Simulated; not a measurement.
# singlet [NH3]2+ at 5 levels

Wanted: a comparison of 5 runs (PBE/6-31G*, PBE0/6-31G*, wB97X/6-31G*, CCSD(T)/3-21G, FCI/6-31G*) of singlet [NH3]2+. 

The calculation is run with an electronic-structure code.

## 1. The system as given

The species is [NH3]2+ (4 atoms), meant as a singlet with charge +2. As SMILES of the parent species, `[NH3+]`. The shape is that of a GFN2-xTB optimisation. That shape belongs to the parent species and isn't relaxed for this state.

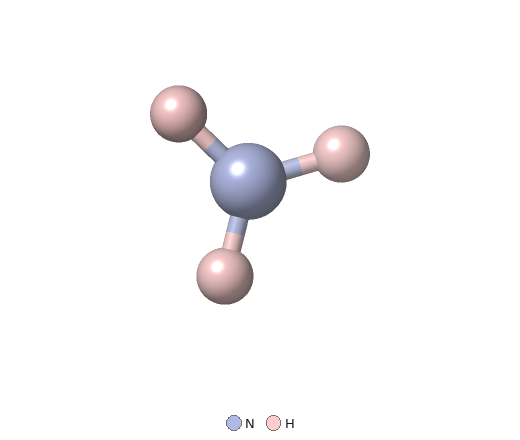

The structure, seen from a chosen angle (nitrogen light blue, hydrogen pink).

## 2. A single-point energy at PBE/6-31G(d) (spherical functions) (run 1)

File job.yaml:

```yaml
basis:
  gaussian: {orbitals: 6-31G_st_-spherical.json}
crystal:
  periodic: [false, false, false]
  atoms:
    - {symbol: "N", position_ang: [0.000140, -0.000820, -0.000330]}
    - {symbol: H, position_ang: [0.510700, -0.238750, 0.859300]}
    - {symbol: H, position_ang: [-0.995460, -0.239520, -0.089810]}
    - {symbol: H, position_ang: [0.484620, 0.479080, -0.769160]}
total_charge: 2
hamiltonian: {xc: pbe}
accuracy: high
```

The basis set 6-31G* is read from a file made from the Basis Set Exchange's data (not shown).

The run is started by

```bash
$ dft run job.yaml --threads 1 --pin off --max-ram 2610MiB --events-out events.jsonl --progress --plain --runs-dir runs
```

Output:

```text
Warning: RAYON_NUM_THREADS=1 ignored (pool sized by the plan → 1); use --threads N
Functional definition: PBE
  name "PBE"
  parameter kappa = 0.804
  parameter beta = 0.06672455060314922
  exchange = pbe_x(kappa = kappa, mu = beta*pi^2/3)
  correlation = pbe_c(beta = beta)
396 factors; integrals over basis functions are off by at most 3.5e-9 eV
mean field evaluation 1: about -1494.9908 eV, gradient 5.9e1 eV
mean field evaluation 2: about -1494.7784 eV, gradient 6.0e1 eV
mean field evaluation 4: about -1502.7978 eV, gradient 6.2e-2 eV
mean field evaluation 8: about -1502.7930 eV, gradient 8.7e-5 eV
mean field -1502.79304292 eV, -55.2266256978 hartree, gradient 2.8e-8 eV, S^2 0.000000; 0 other end points of the search recorded, 0 dependent functions left out
reference -1502.79304412 eV, -55.2266257418 hartree; 4, 4 occupied and 16, 16 virtual orbitals, 396 factors
Total energy: -1502.79304412 eV, -55.2266257418 hartree
```

It took 0.5 s on 1 thread of Arm Neoverse V1, shared host.

## 3. A single-point energy at PBE0/6-31G(d) (spherical functions) (run 2)

File in.yaml:

```yaml
crystal:
  periodic: [false, false, false]
  atoms:
    - {symbol: "N", position_ang: [0.000140, -0.000820, -0.000330]}
    - {symbol: H, position_ang: [0.510700, -0.238750, 0.859300]}
    - {symbol: H, position_ang: [-0.995460, -0.239520, -0.089810]}
    - {symbol: H, position_ang: [0.484620, 0.479080, -0.769160]}
basis:
  gaussian:
    orbitals: 6-31G_st_-spherical.json
total_charge: 2
hamiltonian:
  xc: {name: PBE0}
accuracy: high
```

The basis set 6-31G* is read from a file made from the Basis Set Exchange's data (not shown).

The run is started by

```bash
$ dft run in.yaml --threads 1 --pin off --max-ram 2610MiB --events-out events.jsonl --progress --plain --runs-dir runs
```

Output:

```text
Warning: RAYON_NUM_THREADS=1 ignored (pool sized by the plan → 1); use --threads N
Functional definition: PBE0
  name "PBE0"
  parameter a = 0.25
[... 2 set-up lines as earlier in the session ...]
  exchange = (1 - a)*pbe_x(kappa = kappa, mu = beta*pi^2/3) + a*exact_x
[... 1 set-up line as earlier in the session ...]
396 factors; integrals over basis functions are off by at most 3.5e-9 eV
mean field evaluation 1: about -1497.8976 eV, gradient 4.9e1 eV
mean field evaluation 2: about -1500.2092 eV, gradient 3.7e1 eV
mean field evaluation 4: about -1503.0855 eV, gradient 2.8e-1 eV
mean field evaluation 8: about -1503.0814 eV, gradient 1.8e-3 eV
mean field -1503.08141541 eV, -55.2372231911 hartree, gradient 1.8e-8 eV, S^2 0.000000; 0 other end points of the search recorded, 0 dependent functions left out
reference -1503.08141632 eV, -55.2372232246 hartree; 4, 4 occupied and 16, 16 virtual orbitals, 396 factors
Total energy: -1503.08141632 eV, -55.2372232246 hartree
```

It took 0.5 s on 1 thread of Arm Neoverse V1, shared host.

Runs 3 to 4 aren't shown in full; the table further down has their settings and results.

## 4. A single-point energy at FCI/6-31G(d) (spherical functions) (run 5)

File run.yaml:

```yaml
crystal:
  periodic: [false, false, false]
  atoms:
    - {symbol: N, position_ang: [0.000140, -0.000820, -0.000330]}
    - {symbol: H, position_ang: [0.510700, -0.238750, 0.859300]}
    - {symbol: H, position_ang: [-0.995460, -0.239520, -0.089810]}
    - {symbol: H, position_ang: [0.484620, 0.479080, -0.769160]}
basis:
  gaussian: {orbitals: 6-31G_st_-spherical.json}
total_charge: 2
correlation: {method: fci, frozen_orbitals: {H: 0, "N": 1}}
accuracy: high
```

The basis set 6-31G* is read from a file made from the Basis Set Exchange's data (not shown).

The run is started by

```bash
$ dft run run.yaml --threads 1 --pin off --max-ram 2610MiB --events-out events.jsonl --progress --plain --runs-dir runs
```

Output:

```text
Warning: RAYON_NUM_THREADS=1 ignored (pool sized by the plan → 1); use --threads N
Functional definition: HF
  name "HF"
  exchange = exact_x
  correlation = 0
396 factors; integrals over basis functions are off by at most 3.5e-9 eV
mean field evaluation 1: about -1496.1973 eV, gradient 2.5e1 eV
mean field evaluation 2: about -1496.1965 eV, gradient 2.5e1 eV
mean field evaluation 4: about -1497.4845 eV, gradient 7.3e-1 eV
mean field evaluation 8: about -1497.4853 eV, gradient 1.0e-4 eV
mean field -1497.48530896 eV, -55.0315700725 hartree, gradient 2.9e-8 eV, S^2 0.000000; 0 other end points of the search recorded, 0 dependent functions left out
1 core orbitals not correlated: weight in the atoms' cores, before any rotation towards them, 1.000 or more for the frozen orbitals, at most 0.000 for the correlated occupied ones
reference -1497.48530896 eV, -55.0315700725 hartree; 3, 3 occupied and 16, 16 virtual orbitals, 396 factors
state -1501.04743694 eV, -55.1624758610 hartree
Total energy: -1501.04743694 eV, -55.1624758610 hartree
```

Wall time 2.4 s (1 thread of Arm Neoverse V1, shared host); peak memory 0.14 GiB.

## 5. All runs side by side

```tsv
run	level	frozen core orbitals	energy (Eh)	wall time
1	PBE/6-31G* (spherical functions)	–	-55.226626	0.5 s
2	PBE0/6-31G* (spherical functions)	–	-55.237223	0.5 s
3	wB97X/6-31G* (spherical functions)	–	-55.293372	2.1 s
4	CCSD(T)/3-21G	1	-54.820958	0.1 s
5	FCI/6-31G* (spherical functions)	1	-55.162476	2.4 s
```

## 6. Results

| quantity | value |
| --- | --- |
| run 5: total energy | -55.16248 Eh |
| run 5: correlation energy (1 core orbital frozen) | -130.9 mEh |

Totals of different functionals can't be ranked against each other. All runs together took 5.5 s, the longest 2.4 s.
